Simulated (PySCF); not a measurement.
## Electronic structure of C$_{3}$H$_{6}$BrClSi$_{2}$ in real space

Input

```
{"job": {"kind": "uv", "xc": "CAM-B3LYP", "basis": "def2-SVPD", "nstates": 8, "ntriplets": 3}, "charge": 0, "multiplicity": 1}
Si     3.276688    -0.243409    -0.117957
C      1.472524     0.163395     0.042680
C      0.295280     0.426924     0.149752
Si    -1.485986     0.866406     0.283752
Br    -1.933595     2.354603    -1.323401
C     -2.569987    -0.648491    -0.113042
Cl    -2.366734    -1.864025     1.185106
H      3.939898     0.945600    -0.652771
H      3.384716    -1.383237    -1.029160
H      3.761418    -0.577101     1.222678
H     -1.858138     1.496473     1.540462
H     -2.290391    -1.132544    -1.047734
H     -3.630080    -0.404108    -0.158095
```

Launched as:

```sh
OMP_NUM_THREADS=1 python probes_run.py task.json out
```

Geometry: GFN2-xTB.

Theory: PySCF 2.14.0, CAM-B3LYP/def2-SVPD, SCF density, gas phase.

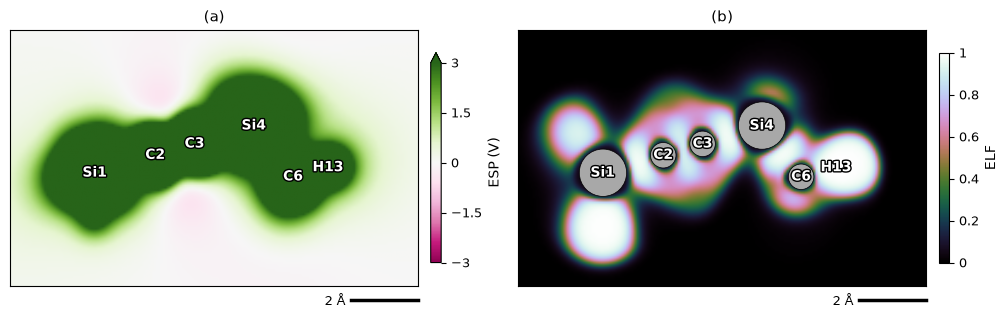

Figure 1. (a) molecular electrostatic potential; (b) electron localisation function on the plane of atoms C3, Si4 and C6. Grey discs cover the atomic cores in the ELF map.

Read the bonding off the picture.

Atoms in the plane: Si, C and H.
C–C (1.21 Å): the ELF peaks at about 0.90 between the atoms; a multiple bond.
C–Si (1.84 Å): the ELF peaks at about 0.95 between the atoms, as expected for localised, covalent bonding.
C–H (1.09 Å): the ELF climbs to about 1 towards the hydrogen, as it does in any bond to H; an ordinary covalent bond to hydrogen.
C–Si (1.90 Å): the ELF peaks at about 1 between the atoms, as expected for localised, covalent bonding.
In this plane, outside the dense part of the molecule, the potential is most negative (−0.5 V) near C3.

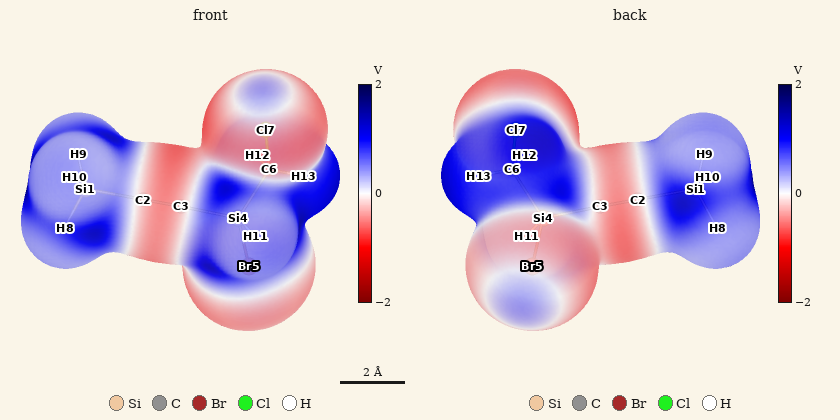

Figure 2. The molecular electrostatic potential painted on the density surface at 0.002 e/bohr³, seen from the front and from behind; the colour scale runs from red (negative) to blue (positive).

Describe the electrostatic potential map.

The most negative region (about −0.6 V) lies over C2, C3 and Cl7, the most positive (about +1.6 V) over Si1. Br5 shows a σ-hole: about +0.4 V at the tip opposite its bond, against about −0.3 V on its flanks. Cl7 shows a σ-hole: about +0.4 V at the tip opposite its bond, against about −0.4 V on its flanks.

Time and hardware: the TDDFT CAM-B3LYP/def2-SVPD run behind this (13 atoms in its input) took 2.1 min of wall time on one thread of Arm Neoverse N1, with a peak memory of 1 GiB. The host was shared with other jobs, which can slow a run.
